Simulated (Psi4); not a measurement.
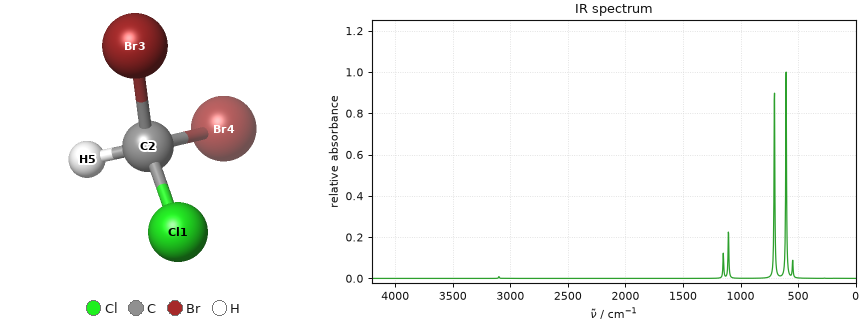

Infrared spectrum of CHBr₂Cl, SMILES ClC(Br)Br. Unscaled harmonic wavenumbers and double-harmonic intensities, BP86/def2-SVP, Psi4, at a geometry relaxed at this level, isolated molecule. Lorentzian lines of 8 cm⁻¹ full width. Close modes add up in the curve.

Question: Which is the highest mode?

Answer: 3099.0 cm⁻¹ (1.4 km/mol), a very weak line.

Question: Which lines are the most intense?

Answer: 604.2 cm⁻¹ (152.5 km/mol), 705.6 cm⁻¹ (138.9 km/mol) and 1105.0 cm⁻¹ (34.8 km/mol).

Question: List the modes.

Answer:
```tsv
cm⁻¹	km/mol
158.7	0.0
190.4	0.1
269.3	0.2
547.0	12.7
604.2	152.5
705.6	138.9
1105.0	34.8
1149.4	18.2
3099.0	1.4
```

Note: double-zeta basis.

The Psi4 run behind this (5 atoms in its input) took 97 s (wall time) on one thread of Intel Xeon 6975P-C (Granite Rapids). The command was `psi4 -i calc.inp -o calc.out -n 1`. The host was shared, so the time is rough.
